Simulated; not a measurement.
# ZrC/MoSe₂/Sc, plane by plane

A film of MoSe₂ between ZrC and Sc, with empty space beyond the electrodes. The atoms were relaxed with PBE with D3(BJ) dispersion.

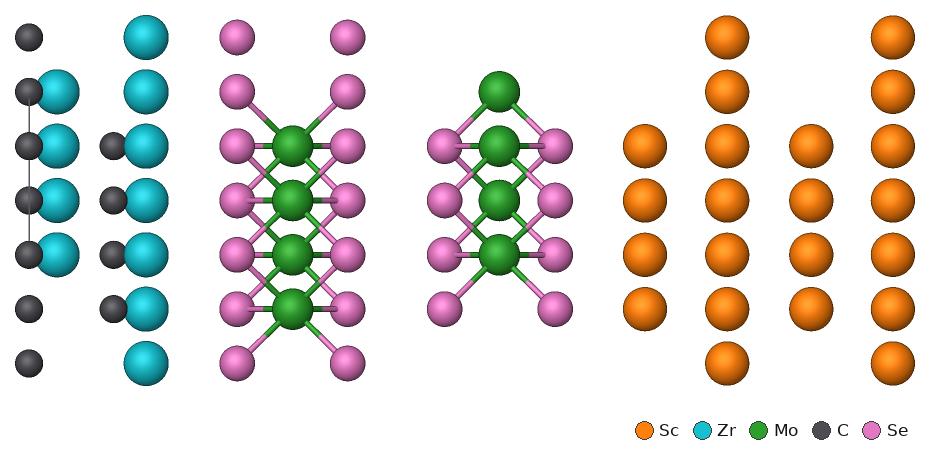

Left to right the picture shows four planes of ZrC, six planes that each hold Mo or Se, and four planes of Sc. From its first to its last plane the MoSe₂ film measures 9.66 Å. Next to it the electrodes' nearest planes stand 2.77 Å away on the left and 2.73 Å on the right. To share one net in the plane, the materials are stretched (+) or compressed (−) along the interface: ZrC by −0.9 % and Sc by −0.6 %.

| plane | atoms | distance to the next (Å) |
| --- | --- | --- |
| 1 | 1 C | 0.85 |
| 2 | 1 Zr | 1.72 |
| 3 | 1 C | 0.99 |
| 4 | 1 Zr | 2.77 |
| 5 | 1 Se | 1.69 |
| 6 | 1 Mo | 1.67 |
| 7 | 1 Se | 2.95 |
| 8 | 1 Se | 1.66 |
| 9 | 1 Mo | 1.70 |
| 10 | 1 Se | 2.73 |
| 11 | 1 Sc | 2.50 |
| 12 | 1 Sc | 2.55 |
| 13 | 1 Sc | 2.48 |
| 14 | 1 Sc |  |

The run (relaxation of atoms, PBE+D3(BJ), ZrSc2MoCSe2, 14 atoms, k-mesh 8×8×1, cutoff 420 eV) took 59 s on 4 threads of Arm Neoverse V2, shared host.
